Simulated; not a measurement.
BH$_{3}$O: several calculations on one system

**1. Relaxation**

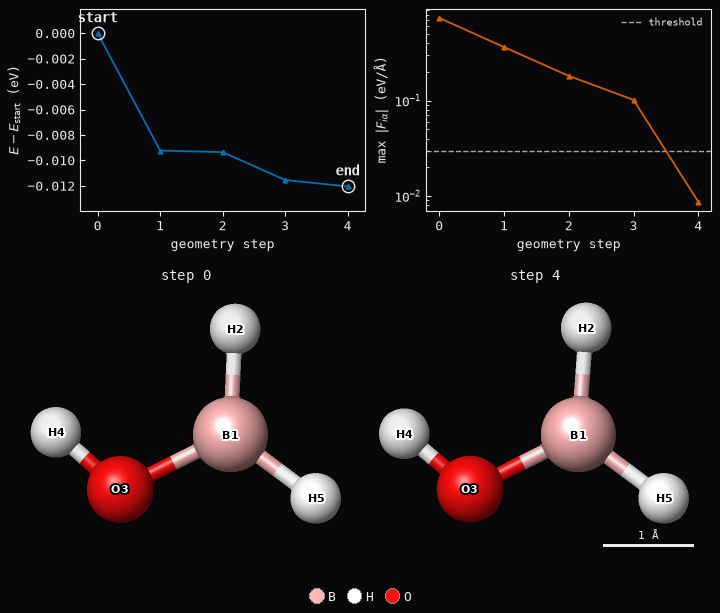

First and last geometry of a relaxation of BH₃O, with the history of the run. The picture is a ball-and-stick view, seen face on.

The run was meant to prepare an end point of a later path (reaction) calculation, from a guessed geometry; whether the relaxed structure still is that end point isn't judged here.

Theory: RKS PBE-D4/def2-TZVP. Settings: no spin polarisation; force threshold 0.03 eV/Å; at most 50 steps.

Q: Read the history and describe the run.

A: It converged. The largest move after the best rigid fit is that of H2, 0.025 Å. By element the largest moves are H 0.025 Å, B 0.013 Å, O 0.010 Å. Near-neighbour distances that change, for instance: B1–O3 1.380 → 1.359 Å, B1–H2 1.194 → 1.208 Å. Over 4 geometry steps the energy falls by 0.012 eV. The largest force component goes from 0.74 to 0.0087 eV/Å. The run took 4.3 s on 1 thread of Intel(R) Xeon(R) Platinum 8488C (Sapphire Rapids), with other jobs on the host, peak memory 0.12 GiB.

```
step  E − E(0), eV  largest force component, eV/Å
   0        0.0000                         0.7367
   1       -0.0092                         0.3647
   2       -0.0093                         0.1820
   3       -0.0115                         0.1019
   4       -0.0120                         0.0087
```

**2. Relaxation**

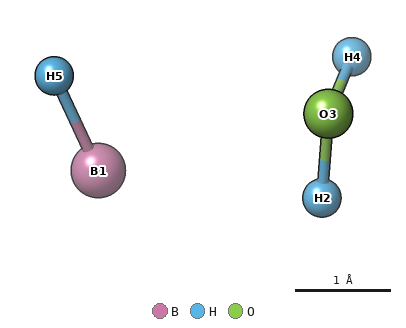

BH₃O, before the relaxation. Style: ball-and-stick. Shown face on.

The run was meant to prepare an end point of a later path (reaction) calculation, from a guessed geometry; whether the relaxed structure still is that end point isn't judged here.

Computed with an electronic-structure code, RKS PBE-D4/def2-TZVP.

The input:
```yaml
crystal:
  periodic: [false, false, false]
  atoms:
    - { symbol: B, position_ang: [-0.874791, -0.093588, 0.205721] }
    - { symbol: H, position_ang: [1.306098, -0.01611, 1.177058] }
    - { symbol: O, position_ang: [1.71989, 0.00818, 0.275986] }
    - { symbol: H, position_ang: [1.926959, -0.926211, 0.091495] }
    - { symbol: H, position_ang: [-0.891256, 0.07583, -1.02346] }
basis:
  gaussian: { orbitals: def2-TZVP }
hamiltonian:
  xc: pbe
  dispersion: d4
relax:
  f_tol: 0.03
  max_steps: 50
```

Command:
```bash
dft run input.yaml --threads 1 --pin off --max-ram 2048MiB --backend cpu --events-out ev --progress --plain --runs-dir out
```

### What does the optimiser find from here?

Over 11 accepted moves (12 points after the start) the energy falls by 0.431 eV. The largest force component goes from 0.58 to 0.023 eV/Å. The line search rejected the trial step at point 8 of the run, counted from 0. The largest move after the best rigid fit is that of O3, 0.71 Å. By element the largest moves are O 0.71 Å, B 0.51 Å, H 0.42 Å. Among the contacts that change: B1–O3 2.598 → 1.549 Å, O3–H4 0.975 → 1.018 Å, H2–O3 0.992 → 0.972 Å, B1–H5 1.241 → 1.231 Å. New bonds form, among them: B1–O3 (2.60 → 1.55 Å). Among the angles between lasting bonds that change: H2–O3–H4 103.7° → 112.6°. The run took 11 s on 1 thread of Intel(R) Xeon(R) Platinum 8488C (Sapphire Rapids), with other jobs on the host, peak memory 0.12 GiB.

Step by step:

| step | E − E(0), eV | largest force component, eV/Å | note |
| --- | --- | --- | --- |
| 0 | 0.0000 | 0.5818 |  |
| 1 | -0.1180 | 0.6124 |  |
| 2 | -0.2072 | 0.5924 |  |
| 3 | -0.2401 | 0.4637 |  |
| 4 | -0.2466 | 1.2966 |  |
| 5 | -0.2929 | 0.8519 |  |
| 6 | -0.3426 | 0.4347 |  |
| 7 | -0.3823 | 0.8207 |  |
| 8 | -0.3055 | 0.9774 | rejected |
| 9 | -0.4213 | 0.4536 |  |
| 10 | -0.4298 | 0.1457 |  |
| 11 | -0.4313 | 0.0537 |  |
| 12 | -0.4315 | 0.0235 |  |

Final geometry:

```xyz
5

B    -0.4268    0.1536    0.2102
H     1.3889   -0.0233    1.2809
O     1.0621   -0.2346    0.3902
H     1.7771   -0.6576   -0.1979
H    -0.6143   -0.1899   -0.9566
```

The end point in the same view:

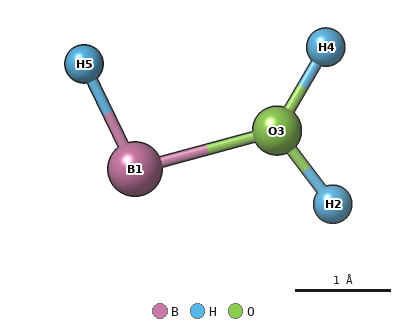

Limits of the set-up: the start holds two separate molecules, 2.4 Å apart at their closest, whose relative position is a soft coordinate.

**3. Path**

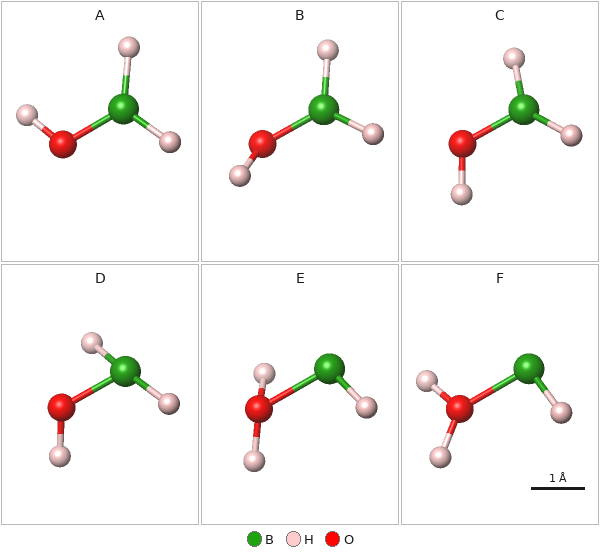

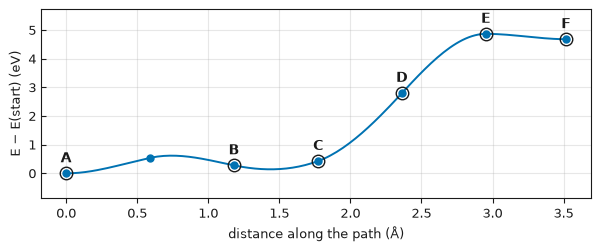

NEB run on BH$_{3}$O. Images are numbered from 0 (start) to 6 (end). Frames A to F are images 0, 2, 3, 4, 5, 6. Style: ball-and-stick. Shown at a tilt.

Level of theory: RKS PBE-D4/def2-TZVP. Run with 5 movable images; climbing image; force threshold 0.03 eV/Å; iteration limit 60; starting path through a guess of the saddle point.

Describe the mechanism and the energy profile.

Forward barrier 4.87 eV, backward barrier 0.19 eV, with image 5 at the top; the reaction energy is +4.68 eV. The profile has 2 maxima (images 1, 5) with a dip at image 2 (+0.28 eV), so the process runs in steps. The path has more than one stage, and so few images may leave a stage unresolved. Breaking: B–H (1.21 → 2.12 Å). Forming: H–O (2.23 → 0.97 Å). The band converged in 18 iterations. The largest component of the band force went from 11 to 0.0076 eV/Å. The climbing image converged on the top of the path. Its vibrational analysis gives one imaginary mode (1037i cm⁻¹), as a transition state must have.

The run took 64 s on 1 thread of Intel(R) Xeon(R) Platinum 8488C (Sapphire Rapids) (shared host), peak memory 0.12 GiB.
